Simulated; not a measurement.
For No³⁺ in [Rn] 5f13, the spin moment of the 5f shell is fixed at a series of values. Method: scalar-relativistic Kohn-Sham, PBE, spin-polarised, spherical densities, point nucleus; computed with the in-house radial solver. Wanted, and plotted below: the energy and the exchange splitting.

The energy falls with the moment, to −0.153 eV at M = 1 μB, the largest moment run; with one electron or hole in the shell the exact energy would hardly depend on M, so most of the fall is the functional's fractional-spin error. A fit E = −I M²/4 gives an exchange integral I of about 0.61 eV, and the exchange splitting grows nearly in proportion to M, to 0.614 eV (0.61 eV per μB).

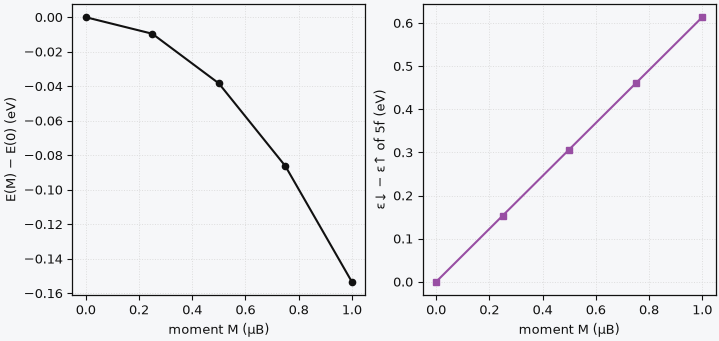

Cost: 5 timed runs behind this needed 0.51 s of wall time each, on one thread (processor not recorded).
